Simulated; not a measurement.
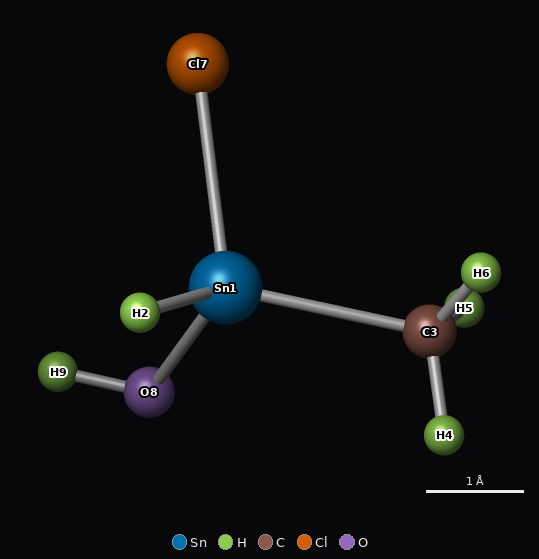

**Figure 1.** The input geometry (ball-and-stick view, seen at a tilt; atoms are numbered from 1 in the order of the input). Sticks mark near contacts.

**Nudged elastic band, with input and output: CH₅ClOSn**

The run: nudged elastic band of CH₅ClOSn. Method and program: RKS BLYP-D4/def2-SVP.

It belongs to a series of runs on one base structure; here: band between the two ends. Figures and captions count atoms from 1; the log counts them from 0 in places.

**Output**
```
Engine: dft, aarch64-unknown-linux-gnu
Functional definition: BLYP
  parameter beta = 0.0042
  parameter a = 0.04918
  parameter b = 0.132
  parameter c = 0.2533
  parameter d = 0.349
  exchange = b88_x(beta = beta)
  correlation = lyp_c(a = a, b = b, c = c, d = d)
1077 factors; their error is unknown
mean field evaluation 1: about -21497.3706 eV, gradient 8.1e1 eV
mean field evaluation 2: about -21384.4285 eV, gradient 2.0e2 eV
mean field evaluation 4: about -21510.9390 eV, gradient 1.8e1 eV
mean field evaluation 8: about -21511.7738 eV, gradient 2.4e-1 eV
mean field evaluation 16: about -21511.7403 eV, gradient 3.4e-4 eV
mean field -21511.74031201 eV, -790.5418752851 hartree, gradient 3.8e-5 eV, S^2 0.000000; 0 other end points of the search recorded, 0 dependent functions left out
the calculation of the forces begins
reference -21511.74066356 eV, -790.5418882044 hartree; 29, 29 occupied and 68, 68 virtual orbitals, 1077 factors
1077 factors; their error is unknown
mean field evaluation 32: about -21512.8096 eV, gradient 1.4e-2 eV
mean field -21512.80955169 eV, -790.5811691185 hartree, gradient 2.0e-5 eV, S^2 0.000000; 0 other end points of the search recorded, 0 dependent functions left out
[... from here on the field's lines of each further geometry are left out, up to the last ...]
NEB iter   1: max|band force component| = 7.428e0 eV/Å  barrier→ = 3.9753 eV  barrier← = 5.0440 eV  Δτ_max = 0.1978 Å  (295 SCF iters)
NEB iter   2: max|band force component| = 2.030e0 eV/Å  barrier→ = 2.7743 eV  barrier← = 3.8430 eV  Δτ_max = 0.2000 Å  (252 SCF iters)
NEB iter   3: max|band force component| = 1.600e0 eV/Å  barrier→ = 2.4369 eV  barrier← = 3.5055 eV  Δτ_max = 0.1952 Å  (235 SCF iters)
NEB iter   4: max|band force component| = 1.471e0 eV/Å  barrier→ = 2.0254 eV  barrier← = 3.0941 eV  Δτ_max = 0.1974 Å  (216 SCF iters)
NEB iter   5: max|band force component| = 1.146e0 eV/Å  barrier→ = 2.0662 eV  barrier← = 3.1348 eV  Δτ_max = 0.2000 Å  (229 SCF iters)
NEB iter   6: max|band force component| = 9.807e-1 eV/Å  barrier→ = 2.4446 eV  barrier← = 3.5133 eV  Δτ_max = 0.1981 Å  (235 SCF iters)
NEB iter   7: max|band force component| = 6.363e-1 eV/Å  barrier→ = 2.4205 eV  barrier← = 3.4892 eV  Δτ_max = 0.2000 Å  (215 SCF iters)
NEB iter   8: max|band force component| = 1.837e0 eV/Å  barrier→ = 2.0116 eV  barrier← = 3.0802 eV  CI = image 3  Δτ_max = 0.1996 Å  (226 SCF iters)
NEB iter   9: max|band force component| = 4.423e-1 eV/Å  barrier→ = 2.4347 eV  barrier← = 3.5034 eV  CI = image 3  Δτ_max = 0.2000 Å  (224 SCF iters)
NEB iter  10: max|band force component| = 3.805e-1 eV/Å  barrier→ = 2.3732 eV  barrier← = 3.4419 eV  CI = image 3  Δτ_max = 0.1893 Å  (226 SCF iters)
NEB iter  11: max|band force component| = 2.614e-1 eV/Å  barrier→ = 2.3424 eV  barrier← = 3.4111 eV  CI = image 3  Δτ_max = 0.1974 Å  (227 SCF iters)
NEB iter  12: max|band force component| = 3.243e-1 eV/Å  barrier→ = 2.3390 eV  barrier← = 3.4076 eV  CI = image 3  Δτ_max = 0.1006 Å  (215 SCF iters)
NEB iter  13: max|band force component| = 1.895e-1 eV/Å  barrier→ = 2.3306 eV  barrier← = 3.3993 eV  CI = image 3  Δτ_max = 0.1003 Å  (210 SCF iters)
NEB iter  14: max|band force component| = 1.454e-1 eV/Å  barrier→ = 2.3267 eV  barrier← = 3.3954 eV  CI = image 3  Δτ_max = 0.0836 Å  (209 SCF iters)
NEB iter  15: max|band force component| = 8.805e-2 eV/Å  barrier→ = 2.3244 eV  barrier← = 3.3931 eV  CI = image 3  Δτ_max = 0.0999 Å  (207 SCF iters)
NEB iter  16: max|band force component| = 9.174e-2 eV/Å  barrier→ = 2.3222 eV  barrier← = 3.3909 eV  CI = image 3  Δτ_max = 0.0501 Å  (207 SCF iters)
NEB iter  17: max|band force component| = 1.146e-1 eV/Å  barrier→ = 2.3203 eV  barrier← = 3.3890 eV  CI = image 3  Δτ_max = 0.0250 Å  (209 SCF iters)
NEB iter  18: max|band force component| = 9.619e-2 eV/Å  barrier→ = 2.3193 eV  barrier← = 3.3880 eV  CI = image 3  Δτ_max = 0.0250 Å  (214 SCF iters)
NEB iter  19: max|band force component| = 8.807e-2 eV/Å  barrier→ = 2.3183 eV  barrier← = 3.3869 eV  CI = image 3  Δτ_max = 0.0501 Å  (213 SCF iters)
NEB iter  20: max|band force component| = 7.445e-2 eV/Å  barrier→ = 2.3163 eV  barrier← = 3.3849 eV  CI = image 3  Δτ_max = 0.1003 Å  (211 SCF iters)
NEB iter  21: max|band force component| = 7.345e-2 eV/Å  barrier→ = 2.3127 eV  barrier← = 3.3814 eV  CI = image 3  Δτ_max = 0.0501 Å  (207 SCF iters)
NEB iter  22: max|band force component| = 7.394e-2 eV/Å  barrier→ = 2.3112 eV  barrier← = 3.3798 eV  CI = image 3  Δτ_max = 0.0250 Å  (212 SCF iters)
NEB iter  23: max|band force component| = 6.940e-2 eV/Å  barrier→ = 2.3105 eV  barrier← = 3.3791 eV  CI = image 3  Δτ_max = 0.0250 Å  (212 SCF iters)
NEB iter  24: max|band force component| = 7.235e-2 eV/Å  barrier→ = 2.3098 eV  barrier← = 3.3785 eV  CI = image 3  Δτ_max = 0.0501 Å  (215 SCF iters)
NEB iter  25: max|band force component| = 8.261e-2 eV/Å  barrier→ = 2.3087 eV  barrier← = 3.3773 eV  CI = image 3  Δτ_max = 0.0501 Å  (212 SCF iters)
NEB iter  26: max|band force component| = 6.494e-2 eV/Å  barrier→ = 2.3080 eV  barrier← = 3.3766 eV  CI = image 3  Δτ_max = 0.0445 Å  (211 SCF iters)
NEB iter  27: max|band force component| = 6.472e-2 eV/Å  barrier→ = 2.3076 eV  barrier← = 3.3762 eV  CI = image 3  Δτ_max = 0.0263 Å  (211 SCF iters)
NEB iter  28: max|band force component| = 6.161e-2 eV/Å  barrier→ = 2.3073 eV  barrier← = 3.3760 eV  CI = image 3  Δτ_max = 0.0206 Å  (213 SCF iters)
the calculation of the forces begins
reference -21512.79182084 eV, -790.5805175219 hartree; 29, 29 occupied and 68, 68 virtual orbitals, 1077 factors
1077 factors; their error is unknown
mean field evaluation 1728: about -21509.4061 eV, gradient 6.5e-4 eV
mean field -21509.40611705 eV, -790.4560952024 hartree, gradient 2.3e-5 eV, S^2 0.000000; 2 other end points of the search recorded, 0 dependent functions left out
the calculation of the forces begins
reference -21509.40644273 eV, -790.4561071709 hartree; 29, 29 occupied and 68, 68 virtual orbitals, 1077 factors
NEB iter  29: max|band force component| = 4.460e-2 eV/Å  barrier→ = 2.3071 eV  barrier← = 3.3758 eV  CI = image 3  Δτ_max = 0.0000 Å  (439 SCF iters)
```

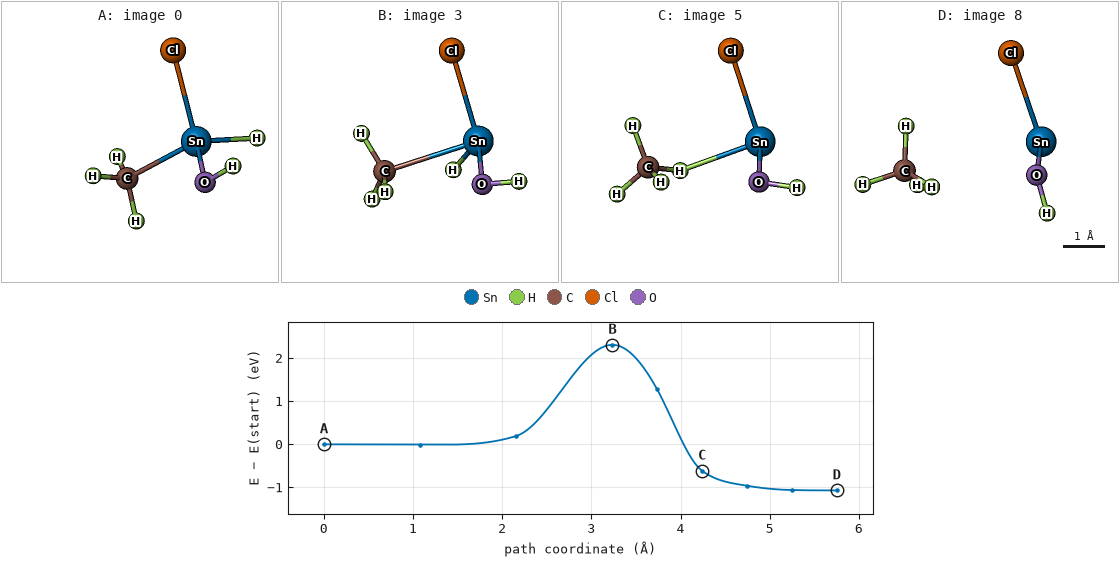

**Figure 2.** Images of the last band (counted from 0; ball-and-stick, seen at a tilt) above the energy along the path; the line is a cubic interpolation that uses the forces. The highest image is number 3, 2.307 eV above the start and 3.376 eV above the end (the climbing image); the end lies 1.069 eV below the start. The path is 5.75 Å long. The band converged in 29 iterations.

```
Total energy: -21509.82617086 eV, -790.4715318953 hartree
Atom 0 at    -0.316464     0.027459     0.718106 Å, force    -0.000474    -0.000259    -0.000717 eV/Å
Atom 1 at     0.758893     0.354480     2.013383 Å, force     0.000640     0.002075     0.000187 eV/Å
Atom 2 at     2.123465     0.055607     0.417256 Å, force    -0.007806     0.007934     0.005508 eV/Å
Atom 3 at     2.133155    -0.885727    -0.167461 Å, force     0.003378    -0.000036    -0.002715 eV/Å
Atom 4 at     2.293988     0.963392    -0.188111 Å, force     0.001803    -0.001766    -0.001469 eV/Å
Atom 5 at     2.797940    -0.000748     1.290366 Å, force     0.001606    -0.005873    -0.001357 eV/Å
Atom 6 at    -0.649759     1.709649    -0.973534 Å, force     0.000341    -0.000730     0.000240 eV/Å
Atom 7 at    -0.292210    -1.788907    -0.192096 Å, force     0.000195    -0.002137    -0.000151 eV/Å
Atom 8 at    -1.210109    -2.133008    -0.213708 Å, force     0.000316     0.000792     0.000474 eV/Å
Dipole moment:    -0.119275    -0.188935     0.430210 e Å
this run last wrote the band of iteration 29 to [file]
```

**The last band as extended XYZ (Å, eV, eV/Å)**
```
9
Properties=species:S:1:pos:R:3:forces:R:3 image=0 energy=-21512.13299
Sn    0.2087   -0.0780    0.6485    0.0070  -0.0042   0.0017
H    -0.3789   -0.1566    2.2857   -0.0036   0.0060  -0.0073
C     2.3411    0.0187    0.2760    0.0021   0.0026  -0.0016
H     2.8238   -0.8908    0.6795    0.0016  -0.0007   0.0006
H     2.4859    0.0731   -0.8183    0.0015  -0.0026   0.0031
H     2.7577    0.9212    0.7593    0.0067  -0.0031  -0.0007
Cl   -0.8135    1.8617   -0.3368   -0.0117   0.0038   0.0048
O    -0.4051   -1.6854   -0.4032    0.0009   0.0038   0.0031
H    -1.3808   -1.7617   -0.3864   -0.0045  -0.0057  -0.0038
9
Properties=species:S:1:pos:R:3:forces:R:3 image=1 energy=-21512.13829
Sn    0.2043   -0.0329    0.6331    0.0009  -0.0011  -0.0014
H    -0.4178    0.0931    2.2537    0.0024   0.0014  -0.0009
C     2.3426    0.0209    0.2726   -0.0064   0.0003   0.0011
H     2.6906   -1.0205    0.1427   -0.0002   0.0010  -0.0033
H     2.5085    0.5987   -0.6547    0.0013   0.0018   0.0026
H     2.8639    0.5020    1.1203    0.0005  -0.0035   0.0010
Cl   -0.8318    1.7508   -0.6027    0.0005  -0.0008  -0.0017
O    -0.3728   -1.7695   -0.2150   -0.0040   0.0031   0.0021
H    -1.3487   -1.8404   -0.2457    0.0050  -0.0023   0.0004
9
Properties=species:S:1:pos:R:3:forces:R:3 image=2 energy=-21511.93939
Sn    0.1353    0.0238    0.5936    0.3842  -0.0124  -0.1019
H    -0.0092    0.3636    2.2782   -0.6484   0.0085   0.2378
C     2.2506    0.0177    0.2839    0.1160  -0.0338  -0.1392
H     2.4512   -0.8999   -0.2921    0.2725  -0.0092  -0.1207
H     2.5134    0.9269   -0.2819    0.1861  -0.0285  -0.0921
H     2.7671   -0.0045    1.2625   -0.0109   0.0006  -0.0514
Cl   -0.8091    1.6837   -0.8606   -0.1573  -0.0248   0.1168
O    -0.3538   -1.8013   -0.1079   -0.0552  -0.0082   0.0884
H    -1.3066   -2.0078   -0.1715   -0.0869   0.1078   0.0622
9
Properties=species:S:1:pos:R:3:forces:R:3 image=3 energy=-21509.82584
Sn   -0.3165    0.0275    0.7181   -0.0005  -0.0003  -0.0007
H     0.7589    0.3545    2.0134    0.0006   0.0021   0.0002
C     2.1235    0.0556    0.4173   -0.0078   0.0079   0.0055
H     2.1332   -0.8857   -0.1675    0.0034   0.0000  -0.0027
H     2.2940    0.9634   -0.1881    0.0018  -0.0018  -0.0015
H     2.7979   -0.0007    1.2904    0.0016  -0.0059  -0.0014
Cl   -0.6498    1.7096   -0.9735    0.0003  -0.0007   0.0002
O    -0.2922   -1.7889   -0.1921    0.0002  -0.0021  -0.0002
H    -1.2101   -2.1330   -0.2137    0.0003   0.0008   0.0005
9
Properties=species:S:1:pos:R:3:forces:R:3 image=4 energy=-21510.86205
Sn   -0.5502    0.0207    0.7577   -1.7515  -0.0485   0.3190
H     1.0185    0.3169    1.7262    1.9942  -0.3606  -2.1309
C     2.1056    0.0840    0.5381   -0.1585   0.1922   0.9301
H     2.0578   -0.8533   -0.0778   -0.5760   0.2369   0.6187
H     2.2407    0.9668   -0.1265   -0.3760   0.0245   0.4899
H     2.8696    0.0073    1.3130    0.5584  -0.0206   0.1438
Cl   -0.6311    1.7022   -1.0137    0.1568   0.0301  -0.1944
O    -0.2827   -1.7832   -0.1933    0.0304   0.0780  -0.0713
H    -1.1893   -2.1593   -0.2195    0.1221  -0.1321  -0.1049
9
Properties=species:S:1:pos:R:3:forces:R:3 image=5 energy=-21512.74592
Sn   -0.7794    0.0109    0.7617   -0.8455   0.0093   0.0368
H     1.2636    0.2708    1.4648    0.9910  -0.1442  -1.0380
C     2.0932    0.1120    0.6577   -0.0794   0.0626   0.4692
H     1.9809   -0.8055    0.0363   -0.3078   0.1449   0.4215
H     2.1885    0.9836   -0.0218   -0.1682   0.0181   0.3388
H     2.9679    0.0114    1.3175    0.4052  -0.0133  -0.0449
Cl   -0.6242    1.6893   -1.0294    0.0506  -0.0403  -0.0704
O    -0.3027   -1.7390   -0.2176   -0.1342   0.1920  -0.0278
H    -1.1489   -2.2315   -0.2651    0.0884  -0.2290  -0.0853
9
Properties=species:S:1:pos:R:3:forces:R:3 image=6 energy=-21513.09338
Sn   -1.0432    0.0147    0.7116   -0.2006   0.0110  -0.0487
H     1.3657    0.2529    1.4647    0.0737   0.0084  -0.0098
C     2.1677    0.1043    0.7040    0.0461  -0.0056   0.0451
H     1.9446   -0.7923    0.0973   -0.0258   0.0119   0.0551
H     2.2053    0.9956    0.0529    0.0203   0.0019   0.0369
H     3.1069   -0.0260    1.2709    0.1084  -0.0018  -0.0449
Cl   -0.5944    1.7205   -0.9778    0.0213  -0.0052   0.0056
O    -0.4826   -1.5943   -0.4225   -0.1399   0.0996  -0.1246
H    -1.0310   -2.3733   -0.1970    0.0966  -0.1203   0.0852
9
Properties=species:S:1:pos:R:3:forces:R:3 image=7 energy=-21513.19300
Sn   -1.2432    0.0115    0.6172   -0.0207   0.0005  -0.0133
H     1.5303    0.2361    1.6241    0.0180   0.0043   0.0191
C     2.2124    0.0854    0.7603    0.0037  -0.0062   0.0054
H     1.8818   -0.7942    0.1780   -0.0073   0.0019   0.0085
H     2.1737    0.9817    0.1155    0.0001  -0.0009   0.0041
H     3.2355   -0.0703    1.1512    0.0117  -0.0045  -0.0130
Cl   -0.6662    1.7662   -0.9668   -0.0068   0.0012  -0.0062
O    -0.6517   -1.5226   -0.5959   -0.0215   0.0027  -0.0098
H    -0.8338   -2.3916   -0.1794    0.0229   0.0012   0.0052
9
Properties=species:S:1:pos:R:3:forces:R:3 image=8 energy=-21513.20166
Sn   -1.2861    0.0518    0.5443   -0.0114  -0.0123   0.0084
H     1.7473    0.1217    1.8163    0.0059  -0.0012  -0.0107
C     2.2154    0.0500    0.8125    0.0079  -0.0041   0.0067
H     1.8008   -0.8176    0.2658    0.0126   0.0129   0.0095
H     1.9992    0.9700    0.2378    0.0066  -0.0054   0.0053
H     3.3092   -0.0659    0.9416   -0.0281   0.0013  -0.0115
Cl   -0.7809    1.8080   -1.0604    0.0071   0.0018  -0.0053
O    -0.6363   -1.4739   -0.6496    0.0048   0.0184  -0.0162
H    -0.7298   -2.3420   -0.2041   -0.0052  -0.0113   0.0138
```

The run was set up as follows.

**Input file**
```yaml
crystal:
  periodic: [false, false, false]
  atoms:
    - { symbol: Sn, position_ang: [0.208673, -0.077981, 0.648461] }
    - { symbol: H, position_ang: [-0.378914, -0.15663, 2.28566] }
    - { symbol: C, position_ang: [2.341052, 0.018669, 0.276035] }
    - { symbol: H, position_ang: [2.823824, -0.890775, 0.679534] }
    - { symbol: H, position_ang: [2.485896, 0.073104, -0.818325] }
    - { symbol: H, position_ang: [2.757744, 0.92122, 0.759317] }
    - { symbol: Cl, position_ang: [-0.813482, 1.861653, -0.33685] }
    - { symbol: O, position_ang: [-0.405111, -1.685396, -0.403199] }
    - { symbol: H, position_ang: [-1.380782, -1.761666, -0.386432] }
basis:
  gaussian: { orbitals: def2-SVP }
hamiltonian:
  xc: blyp
  dispersion: d4
neb:
  order_check: false
  images: 7
  f_tol: 0.05
  max_iterations: 60
  final_atoms:
    - { symbol: Sn, position_ang: [-1.28611091, 0.05175348, 0.54431632] }
    - { symbol: H, position_ang: [1.74726125, 0.12173606, 1.816293] }
    - { symbol: C, position_ang: [2.21543776, 0.0500309, 0.81245665] }
    - { symbol: H, position_ang: [1.80083013, -0.81761148, 0.26582223] }
    - { symbol: H, position_ang: [1.99919989, 0.97001134, 0.23779856] }
    - { symbol: H, position_ang: [3.30923355, -0.06587378, 0.94155973] }
    - { symbol: Cl, position_ang: [-0.78090103, 1.80801932, -1.06038334] }
    - { symbol: O, position_ang: [-0.63628044, -1.47388393, -0.64957579] }
    - { symbol: H, position_ang: [-0.7297702, -2.3419839, -0.20408638] }
  initial_path:
    images:
      - { positions_ang: [[0.208673, -0.077981, 0.648461], [-0.378914, -0.15663, 2.28566], [2.341052, 0.018669, 0.276035], [2.823824, -0.890775, 0.679534], [2.485896, 0.073104, -0.818325], [2.757744, 0.92122, 0.759317], [-0.813482, 1.861653, -0.33685], [-0.405111, -1.685396, -0.403199], [-1.380782, -1.761666, -0.386432]] }
      - { positions_ang: [[0.15494143, -0.06165091, 0.48890111], [-0.02047994, -0.12059125, 2.12280572], [2.31707079, 0.01948367, 0.377863], [2.77070764, -0.92205256, 0.6444113], [2.43299882, 0.1953711, -0.68521406], [2.79179889, 0.82693345, 0.92374232], [-0.90665401, 1.88159845, -0.44199376], [-0.53007816, -1.66939883, -0.46579211], [-1.37140547, -1.84749513, -0.26052252]] }
      - { positions_ang: [[0.10120987, -0.04532083, 0.32934122], [0.33795413, -0.0845525, 1.95995143], [2.29308957, 0.02029834, 0.47969099], [2.71759129, -0.95333012, 0.60928861], [2.38010163, 0.3176382, -0.55210311], [2.82585379, 0.73264691, 1.08816764], [-0.99982601, 1.90154391, -0.54713752], [-0.65504532, -1.65340166, -0.52838522], [-1.36202895, -1.93332425, -0.13461305]] }
      - { positions_ang: [[0.0474783, -0.02899074, 0.16978134], [0.69638819, -0.04851374, 1.79709715], [2.26910836, 0.02111301, 0.58151899], [2.66447493, -0.98460768, 0.57416591], [2.32720445, 0.43990531, -0.41899217], [2.85990868, 0.63836036, 1.25259296], [-1.09299802, 1.92148936, -0.65228129], [-0.78001247, -1.63740449, -0.59097832], [-1.35265242, -2.01915338, -0.00870357]] }
      - { positions_ang: [[-0.00625326, -0.01266066, 0.01022145], [1.05482225, -0.01247499, 1.63424287], [2.24512715, 0.02192768, 0.68334699], [2.61135857, -1.01588524, 0.53904322], [2.27430727, 0.56217241, -0.28588122], [2.89396357, 0.54407382, 1.41701828], [-1.18617002, 1.94143481, -0.75742505], [-0.90497963, -1.62140732, -0.65357143], [-1.3432759, -2.10498251, 0.1172059]] }
      - { positions_ang: [[-0.32621767, 0.00344287, 0.14374517], [1.227932, 0.02107777, 1.6797554], [2.2377048, 0.02895348, 0.7156244], [2.40872646, -0.9663168, 0.47073797], [2.20553042, 0.66413214, -0.15496128], [2.99778107, 0.39158692, 1.29815364], [-1.08485278, 1.90808094, -0.83316462], [-0.83780484, -1.58452647, -0.65257252], [-1.18989947, -2.16423286, 0.03688283]] }
      - { positions_ang: [[-0.64618208, 0.01954641, 0.27726889], [1.40104175, 0.05463054, 1.72526793], [2.23028246, 0.03597929, 0.74790182], [2.20609435, -0.91674836, 0.40243272], [2.13675358, 0.76609188, -0.02404133], [3.10159856, 0.23910002, 1.17928901], [-0.98353553, 1.87472706, -0.9089042], [-0.77063004, -1.54764562, -0.65157361], [-1.03652305, -2.2234832, -0.04344024]] }
      - { positions_ang: [[-0.9661465, 0.03564994, 0.4107926], [1.5741515, 0.0881833, 1.77078047], [2.22286011, 0.04300509, 0.78017924], [2.00346224, -0.86717992, 0.33412748], [2.06797673, 0.86805161, 0.10687862], [3.20541605, 0.08661312, 1.06042437], [-0.88221828, 1.84137319, -0.98464377], [-0.70345524, -1.51076478, -0.6505747], [-0.88314662, -2.28273355, -0.12376331]] }
      - { positions_ang: [[-1.28611091, 0.05175348, 0.54431632], [1.74726125, 0.12173606, 1.816293], [2.21543776, 0.0500309, 0.81245665], [1.80083013, -0.81761148, 0.26582223], [1.99919989, 0.97001134, 0.23779856], [3.30923355, -0.06587378, 0.94155973], [-0.78090103, 1.80801932, -1.06038334], [-0.63628044, -1.47388393, -0.64957579], [-0.7297702, -2.3419839, -0.20408638]] }
```

Command:
```bash
dft run input.yaml --threads 2 --pin off --max-ram 3072MiB --backend cpu --events-out ev --progress --plain --runs-dir out
```

**Key numbers**

- outcome: converged
- highest image above the start: 2.307 eV
- highest image above the end: 3.376 eV
- hardware: 2 threads of Arm Neoverse N1, 24 GiB of memory available, shared host
- wall time: 9.5 min (CPU time 18 min)
- peak memory: 0.14 GiB

**Remarks**

Whether the highest image is a saddle point, and of what order, was not checked.
